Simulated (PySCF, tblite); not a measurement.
**C₃H₁₁GaGeN₂: geometry, infrared bands and NMR shifts**

What infrared bands and NMR shifts should C₃H₁₁GaGeN₂ (`C[NH][GaH2-][N+]#C[CH2][GeH3]`) show?

The runs use tblite 0.8.0 and PySCF 2.14.0, with density-fitted response routines of our own; the level of theory stands in each step. All values are computed, except where a source is named. Atoms are numbered from 0 throughout.

**1. The starting structure**

18 atoms, charge 0, multiplicity 1; geometry from: force field or distance geometry start.

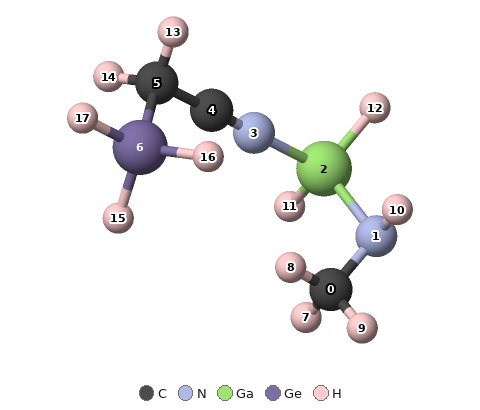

As it starts; carbon dark grey, nitrogen light blue, gallium green, germanium purple, hydrogen pink, atoms numbered; sticks join atoms by distance.

**2. Geometry optimisation with GFN2-xTB**

Job settings and geometry (Å):

```
{"job": {"kind": "relax", "xc": "GFN2-xTB", "basis": "xTB"}, "charge": 0, "multiplicity": 1}
C     -2.122900     1.424900     0.776200
N     -2.006200     0.505400     1.886500
Ga    -1.611700    -1.270200     1.246900
N     -0.067400    -1.216800     0.200800
C      0.893000    -1.182900    -0.426000
C      2.102400    -1.119400    -1.249700
Ge     2.391800     0.715100    -1.841700
H     -2.967000     1.124500     0.124800
H     -1.184900     1.466500     0.187400
H     -2.354400     2.443400     1.170100
H     -1.176700     0.797200     2.460000
H     -2.854600    -1.784700     0.342800
H     -1.413900    -2.262700     2.499400
H      2.980500    -1.452100    -0.645500
H      1.992000    -1.770900    -2.129000
H      1.170900     1.176700    -2.665600
H      2.545700     1.636600    -0.597700
H      3.674900     0.775800    -2.701500
```

Command:

```
OMP_NUM_THREADS=1 python probes_run.py task.json out
```

The driver reads the jobs from task.json and runs them one after another.

What it wrote:

```text
step      E/eV     max force
  0    -569.46659    2.707
  1    -569.68524    3.608
  2    -569.84750    3.053
  3    -569.95566    0.902
  4    -570.00028    0.484
  5    -570.03145    0.450
  6    -570.04911    0.453
  7    -570.07113    0.483
  8    -570.08703    0.380
  9    -570.09769    0.335
 10    -570.10627    0.264
 11    -570.11445    0.252
 12    -570.12355    0.266
 13    -570.13456    0.374
 14    -570.14510    0.339
 15    -570.15339    0.203
 16    -570.15932    0.174
 17    -570.16398    0.115
 18    -570.16708    0.138
 19    -570.16943    0.101
 20    -570.17109    0.117
 21    -570.17268    0.118
 22    -570.17460    0.124
 23    -570.17828    0.160
 24    -570.18208    0.152
 25    -570.18645    0.178
 26    -570.19007    0.178
 27    -570.19364    0.148
 28    -570.19759    0.169
 29    -570.20187    0.161
 30    -570.20552    0.131
 31    -570.20885    0.133
 32    -570.21260    0.171
 33    -570.21661    0.152
 34    -570.22045    0.151
 35    -570.22392    0.121
 36    -570.22722    0.164
 37    -570.23054    0.179
 38    -570.23286    0.176
 39    -570.23487    0.096
 40    -570.23610    0.087
 41    -570.23814    0.095
 42    -570.23967    0.118
 43    -570.24231    0.127
 44    -570.24409    0.095
 45    -570.24563    0.099
 46    -570.24698    0.105
 47    -570.24851    0.102
 48    -570.24963    0.082
 49    -570.25030    0.052
 50    -570.25080    0.069
 51    -570.25137    0.077
 52    -570.25201    0.069
 53    -570.25270    0.075
 54    -570.25339    0.081
 55    -570.25398    0.071
 56    -570.25461    0.061
 57    -570.25525    0.064
 58    -570.25587    0.052
 59    -570.25645    0.060
 60    -570.25704    0.065
 61    -570.25773    0.077
 62    -570.25862    0.075
 63    -570.25972    0.083
 64    -570.26079    0.063
 65    -570.26162    0.058
 66    -570.26228    0.072
 67    -570.26301    0.076
 68    -570.26404    0.069
 69    -570.26500    0.068
 70    -570.26573    0.056
 71    -570.26635    0.069
 72    -570.26721    0.098
 73    -570.26841    0.104
 74    -570.26951    0.071
 75    -570.27016    0.073
 76    -570.27058    0.068
 77    -570.27123    0.067
 78    -570.27248    0.117
 79    -570.27456    0.154
 80    -570.27687    0.132
 81    -570.27857    0.094
 82    -570.27974    0.069
 83    -570.28084    0.077
 84    -570.28251    0.118
 85    -570.28479    0.158
 86    -570.28716    0.125
 87    -570.28973    0.186
 88    -570.29195    0.137
 89    -570.29453    0.149
 90    -570.29655    0.144
 91    -570.29790    0.075
 92    -570.29860    0.072
 93    -570.29917    0.069
 94    -570.30037    0.118
 95    -570.30182    0.146
 96    -570.30334    0.116
 97    -570.30429    0.057
 98    -570.30472    0.057
 99    -570.30502    0.042
100    -570.30542    0.054
101    -570.30597    0.038
102    -570.30623    0.032
103    -570.30634    0.027
104    -570.30642    0.020
105    -570.30651    0.034
106    -570.30663    0.033
107    -570.30674    0.038
108    -570.30682    0.021
109    -570.30689    0.021
110    -570.30697    0.027
111    -570.30713    0.040
112    -570.30728    0.034
113    -570.30739    0.024
114    -570.30747    0.024
115    -570.30757    0.029
116    -570.30773    0.048
117    -570.30799    0.058
118    -570.30827    0.045
119    -570.30848    0.022
120    -570.30859    0.023
121    -570.30868    0.025
122    -570.30882    0.031
123    -570.30905    0.040
124    -570.30933    0.058
125    -570.30964    0.061
126    -570.30996    0.047
127    -570.31030    0.047
128    -570.31062    0.037
129    -570.31083    0.030
130    -570.31095    0.028
131    -570.31104    0.024
132    -570.31113    0.026
133    -570.31121    0.023
134    -570.31127    0.014
135    -570.31130    0.013
136    -570.31133    0.012
137    -570.31137    0.016
138    -570.31143    0.024
139    -570.31151    0.028
140    -570.31161    0.027
141    -570.31174    0.032
142    -570.31191    0.042
143    -570.31214    0.043
144    -570.31238    0.035
145    -570.31264    0.030
146    -570.31280    0.031
147    -570.31296    0.042
148    -570.31313    0.033
149    -570.31334    0.036
150    -570.31352    0.038
151    -570.31371    0.035
152    -570.31387    0.040
153    -570.31396    0.030
154    -570.31403    0.023
155    -570.31408    0.013
156    -570.31413    0.015
157    -570.31415    0.011
158    -570.31417    0.012
159    -570.31419    0.012
160    -570.31421    0.011
161    -570.31423    0.010
162    -570.31425    0.008
```

The steps of the relaxation: (not every step is listed)

| step | energy from step 0 (eV) | largest force (eV/Å) |
| --- | --- | --- |
| 0 | 0.0000 | 2.7072 |
| 1 | -0.2187 | 3.6082 |
| 2 | -0.3809 | 3.0526 |
| 3 | -0.4891 | 0.9024 |
| 4 | -0.5337 | 0.4837 |
| 5 | -0.5649 | 0.4503 |
| 6 | -0.5825 | 0.4533 |
| 7 | -0.6045 | 0.4830 |
| 8 | -0.6204 | 0.3800 |
| 22 | -0.7080 | 0.1241 |
| 36 | -0.7606 | 0.1637 |
| 50 | -0.7842 | 0.0689 |
| 64 | -0.7942 | 0.0635 |
| 78 | -0.8059 | 0.1171 |
| 92 | -0.8320 | 0.0724 |
| 106 | -0.8400 | 0.0334 |
| 120 | -0.8420 | 0.0226 |
| 134 | -0.8447 | 0.0137 |
| 148 | -0.8465 | 0.0327 |
| 157 | -0.8476 | 0.0110 |
| 158 | -0.8476 | 0.0119 |
| 159 | -0.8476 | 0.0119 |
| 160 | -0.8476 | 0.0109 |
| 161 | -0.8476 | 0.0103 |
| 162 | -0.8477 | 0.0082 |

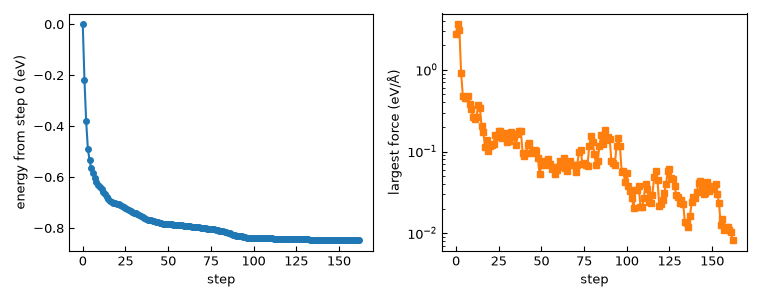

Energy and largest force along the relaxation.

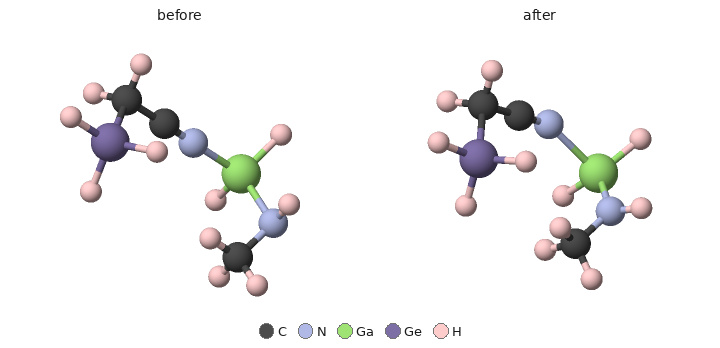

The geometry before (left) and after (right).

Close pairs (by a distance rule), those that changed most:

| bond | before (Å) | after (Å) | change (Å) |
| --- | --- | --- | --- |
| Ga2–N3 | 1.866 | 2.043 | +0.177 |
| N1–Ga2 | 1.928 | 1.833 | -0.095 |
| Ga2–H11 | 1.621 | 1.538 | -0.082 |
| Ga2–H12 | 1.610 | 1.529 | -0.081 |
| Ge6–H16 | 1.556 | 1.489 | -0.067 |
| C5–Ge6 | 1.949 | 2.010 | +0.060 |
| Ge6–H15 | 1.544 | 1.488 | -0.056 |
| C4–C5 | 1.465 | 1.411 | -0.054 |

The final coordinates are the input of the step that follows.

**3. Vibrational analysis with GFN2-xTB**

Job settings and geometry (Å):

```
{"job": {"kind": "ir", "xc": "GFN2-xTB", "basis": "xTB"}, "charge": 0, "multiplicity": 1}
C     -1.526924     1.423530     0.469494
N     -1.511267     0.456715     1.546631
Ga    -1.714360    -1.354606     1.355745
N     -0.004350    -1.840730     0.348261
C      0.851390    -1.514699    -0.351530
C      1.897603    -1.093458    -1.199117
Ge     1.823407     0.886837    -1.533545
H     -1.958834     0.949196    -0.416358
H     -0.508730     1.771992     0.202899
H     -2.125815     2.307602     0.714113
H     -1.229919     0.892593     2.418495
H     -2.667897    -1.779369     0.225585
H     -1.540285    -2.161434     2.643229
H      2.858281    -1.337285    -0.738781
H      1.825411    -1.616502    -2.155702
H      0.532078     1.242438    -2.181416
H      2.022508     1.612880    -0.248695
H      2.968942     1.160615    -2.461203
```

What it wrote:

```text
mode    cm-1     km/mol
  1      24.0      4.19
  2      43.4      0.06
  3      48.4      2.04
  4      82.3      1.59
  5     130.6      2.04
  6     153.3      0.63
  7     161.5      2.69
  8     181.9     11.93
  9     207.6      0.53
 10     217.9     13.25
 11     352.5      2.10
 12     406.2     22.93
 13     425.3    138.90
 14     450.4     56.61
 15     458.6     26.47
 16     485.3    107.82
 17     497.0     16.64
 18     542.5     89.09
 19     585.7    173.43
 20     608.6     71.85
 21     686.2    297.58
 22     726.8    140.03
 23     741.2    278.29
 24     822.3    102.61
 25     836.5     86.38
 26    1024.9     37.30
 27    1029.3     14.44
 28    1052.2      1.50
 29    1095.6     55.01
 30    1099.6      2.10
 31    1127.4    146.53
 32    1323.0     27.24
 33    1365.9     11.01
 34    1411.4      9.77
 35    1476.7      2.50
 36    1493.9      2.12
 37    1759.7    202.41
 38    1816.2    426.90
 39    1994.5    158.13
 40    2092.7    374.74
 41    2128.4    355.65
 42    2321.6    319.13
 43    2735.5    185.38
 44    2914.3     83.26
 45    2941.5      0.93
 46    2944.1     33.22
 47    2947.6      2.91
 48    3352.4      9.96
```

Which atoms move in the most intense modes:

| cm⁻¹ | km/mol | atoms |
| --- | --- | --- |
| 686 | 297.6 | H11 49 %, H12 49 % |
| 741 | 278.3 | H17 33 %, H15 32 %, H16 31 % |
| 1760 | 202.4 | H11 93 % |
| 1816 | 426.9 | H12 93 % |
| 2093 | 374.7 | H16 47 %, H17 26 %, H15 26 % |
| 2128 | 355.6 | H15 61 %, H16 37 % |
| 2322 | 319.1 | C4 61 %, N3 37 % |
| 2736 | 185.4 | H8 92 % |

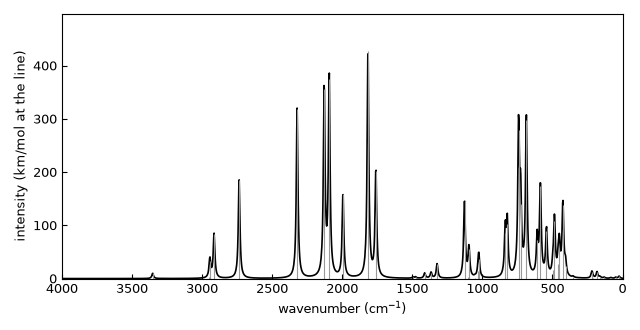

The infrared spectrum from these modes, unscaled. Lines are broadened to a width of 14 cm⁻¹ (Lorentzian).

**4. Shielding tensors: PBE0/pcSseg-1**

The job, as its differences from that of step 3:

```diff
@@ -1,2 +1,2 @@
-{"job": {"kind": "ir", "xc": "GFN2-xTB", "basis": "xTB"}, "charge": 0, "multiplicity": 1}
+{"job": {"kind": "nmr", "xc": "PBE0", "basis": "pcSseg-1"}, "charge": 0, "multiplicity": 1}
 C     -1.526924     1.423530     0.469494
```

Method: GIAO PBE0/pcSseg-1 NMR shielding, non-relativistic, gas phase.

What it wrote:

```text
coarse grid: 67808 points
cycle   1  E = -4230.8611666284  dE = -6.148e-01  |g| = 1.341e+00  |ddm| = 3.959e+00
cycle   2  E = -4230.5639256990  dE =  2.972e-01  |g| = 1.755e+00  |ddm| = 2.053e+00
cycle   3  E = -4230.9784818342  dE = -4.146e-01  |g| = 4.719e-01  |ddm| = 1.731e+00
cycle   4  E = -4231.0235446966  dE = -4.506e-02  |g| = 1.378e-01  |ddm| = 3.564e-01
cycle   5  E = -4231.0258449953  dE = -2.300e-03  |g| = 7.218e-02  |ddm| = 1.247e-01
cycle   6  E = -4231.0269521526  dE = -1.107e-03  |g| = 1.009e-02  |ddm| = 5.553e-02
cycle   7  E = -4231.0269696760  dE = -1.752e-05  |g| = 2.199e-03  |ddm| = 9.770e-03
cycle   8  E = -4231.0269706234  dE = -9.474e-07  |g| = 7.529e-04  |ddm| = 2.638e-03
final grid: 141032 points
cycle   9  E = -4231.0269338302  dE =  3.459e-08  |g| = 1.071e-03  |ddm| = 2.141e-03
cycle  10  E = -4231.0269333296  dE =  5.005e-07  |g| = 1.914e-03  |ddm| = 1.682e-03
cycle  11  E = -4231.0269339899  dE = -6.603e-07  |g| = 4.092e-04  |ddm| = 1.176e-03
cycle  12  E = -4231.0269340206  dE = -3.065e-08  |g| = 1.519e-05  |ddm| = 2.394e-04
cycle  13  E = -4231.0269340206  dE = -6.276e-11  |g| = 7.539e-06  |ddm| = 2.345e-05
converged SCF energy = -4231.0269340206

GIAO shielding tensors (ppm)
atom      isotropic    diamagn.    paramagn.     s11        s22        s33       span
  0 C      146.063     247.421    -101.358    121.922    136.737    179.530     57.607
  1 N      241.765     322.862     -81.096    226.490    231.478    267.329     40.839
  2 Ga    1472.458    2639.355   -1166.897   1342.749   1503.250   1571.375    228.625
  3 N       21.382     339.781    -318.399   -147.892   -102.320    314.358    462.250
  4 C       51.599     270.724    -219.125    -57.771    -46.904    259.471    317.242
  5 C      191.172     256.303     -65.131    181.004    183.738    208.773     27.769
  6 Ge    1534.905    2756.992   -1222.087   1483.907   1505.442   1615.365    131.458
  7 H       28.930      32.508      -3.578     26.112     27.014     33.665      7.553
  8 H       28.392      34.193      -5.800     22.502     26.820     35.856     13.354
  9 H       28.193      29.109      -0.916     22.590     26.476     35.514     12.924
 10 H       31.671      33.416      -1.745     22.412     30.200     42.401     19.989
 11 H       27.635      29.866      -2.231     21.156     23.615     38.135     16.979
 12 H       27.945      29.251      -1.306     21.223     22.847     39.766     18.542
 13 H       29.698      28.975       0.722     23.855     27.460     37.778     13.923
 14 H       29.682      28.934       0.747     23.861     27.513     37.670     13.809
 15 H       27.709      30.408      -2.700     21.314     23.446     38.367     17.053
 16 H       27.643      30.402      -2.759     21.312     23.144     38.473     17.161
 17 H       27.548      28.646      -1.098     20.301     22.061     40.281     19.979
```

It took 1.8 min on 1 thread of Arm Neoverse N1, shared host; peak memory 1.1 GiB.

Shifts follow as δ = σ(reference) − σ, with reference shieldings (ppm) from runs at the same level and on the same kind of geometry: 1H TMS 31.72, 13C TMS 186.9, 15N NH3 267.7, 73Ge GeMe4 1331. The references are single molecules in the gas phase, so shifts against H2O, NH3, PH3, H3PO4 or CFCl3 are not on the usual liquid scales and can be off by tens of ppm. Atoms listed in one row are averaged.

| atoms | environment | σ (ppm) | δ (ppm) |
| --- | --- | --- | --- |
| C4 | nitrilium-type carbon | 51.6 | 135.3 |
| C0 | methyl carbon bonded to N | 146.1 | 40.9 |
| C5 | sp3 CH2 bonded to Ge, α to a nitrile | 191.2 | -4.2 |
| H15, H16, H17 | hydrogen on a germanium bonded to C | 27.63 | 4.08 |
| H11, H12 | hydrogen on a Ga bonded to 2 N | 27.79 | 3.93 |
| H7, H8, H9 | hydrogen on a methyl carbon bonded to N | 28.51 | 3.21 |
| H13, H14 | hydrogen on an sp3 CH2 bonded to Ge, α to a nitrile | 29.69 | 2.03 |
| H10 | hydrogen on a nitrogen bonded to C, Ga | 31.67 | 0.05 |
| N3 | donor nitrogen of a Lewis adduct | 21.4 | 246.3 |
| N1 | nitrogen bonded to C, Ga, H | 241.8 | 26.0 |
| Ga2 | Ga bonded to 2 N, 2 H | 1472 | – |
| Ge6 | germanium bonded to C, 3 H | 1535 | -204 |

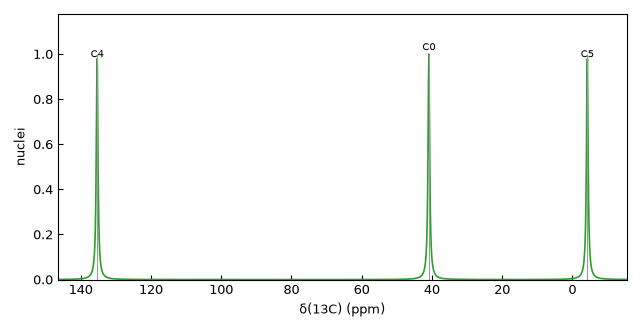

13C lines at the computed shifts, without couplings. Lines are broadened to a width of 0.56 ppm (Lorentzian).

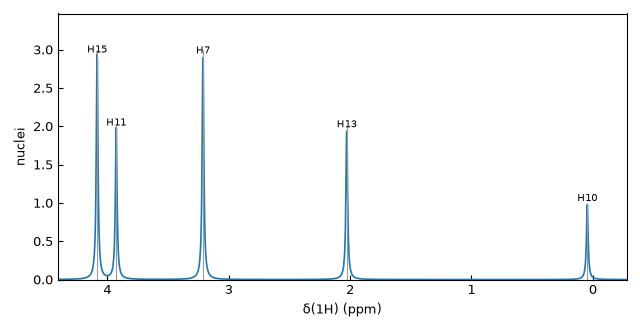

1H lines at the computed shifts, without couplings. Lines are broadened to a width of 0.02 ppm (Lorentzian).

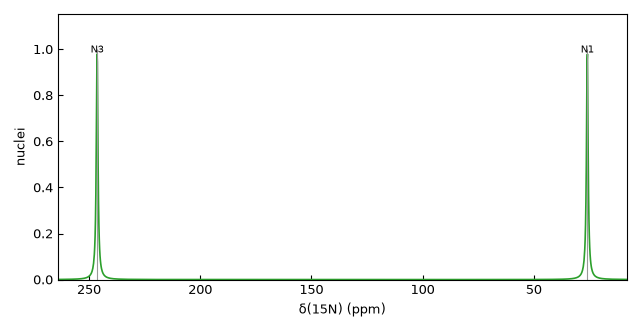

15N lines at the computed shifts, without couplings. Lines are broadened to a width of 0.88 ppm (Lorentzian).

Charges from the same density, by scheme (e):

| atoms | Mulliken | IAO | Hirshfeld | ESP fit |
| --- | --- | --- | --- | --- |
| C0 | -0.10 | -0.27 | -0.09 | -0.03 |
| N1 | -0.79 | -0.65 | -0.31 | -0.67 |
| Ga2 | 0.67 | 0.46 | 0.29 | 0.50 |
| N3 | -0.47 | -0.17 | -0.11 | -0.32 |
| C4 | 0.30 | 0.23 | 0.15 | 0.37 |
| C5 | -0.45 | -0.54 | -0.11 | -0.35 |
| Ge6 | 0.21 | 0.53 | 0.36 | 0.41 |

IAO charges:

C0 -0.27; N1 -0.65; Ga2 0.46; N3 -0.17; C4 0.23; C5 -0.54; Ge6 0.53; H7 0.13; H8 0.09; H9 0.13; H10 0.23; H11 -0.18; H12 -0.17; H13 0.20; H14 0.20; H15 -0.06; H16 -0.07; H17 -0.08

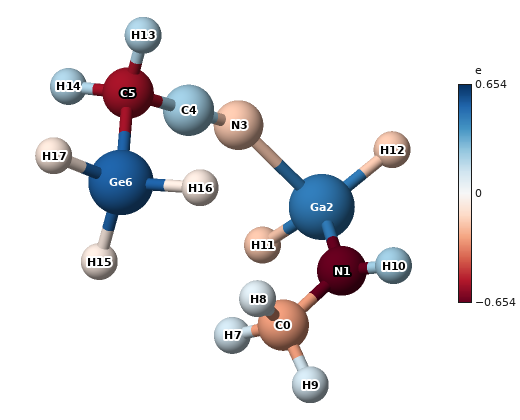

IAO charges, as colours on the atoms.

Mayer bond orders: C0–N1 1.01, N1–Ga2 0.82, Ga2–N3 0.24, N3–C4 2.73, C4–C5 1.06, C5–Ge6 0.82.

**5. Summary of results**

| quantity | value |
| --- | --- |
| strongest single infrared mode (GFN2-xTB) | 1816 cm⁻¹, 427 km/mol |
| zero-point energy (GFN2-xTB) | 76.2 kcal/mol |
| 13C shifts against TMS (PBE0/pcSseg-1) | 135.3, 40.9, -4.2 ppm |
| 1H shifts against TMS (PBE0/pcSseg-1, means over atoms taken as alike) | 4.08, 3.93, 3.21, 2.03, 0.05 ppm |
| 15N shifts against NH3 (PBE0/pcSseg-1) | 246.3, 26.0 ppm |
| 73Ge shifts against GeMe4 (PBE0/pcSseg-1) | -204 ppm |
| shieldings of Ga (PBE0/pcSseg-1) | Ga2 1472.5 ppm |

The optimisation took 162 steps and gained 0.848 eV; among the close pairs (by a distance rule), Ga2–N3 changed most, from 1.866 to 2.043 Å. All 48 modes are real, so the xTB geometry is a minimum. The strongest single mode, at 1816 cm⁻¹, moves mainly H12. Unscaled tight-binding wavenumbers are off by several per cent, some by more. Its intensities can rank the bands wrongly. At PBE0/pcSseg-1: Shielding is most anisotropic at N3 (span 462 ppm, paramagnetic term -318 ppm). Spin-orbit coupling is left out, which matters for shieldings and couplings at and beside the heavy atoms.
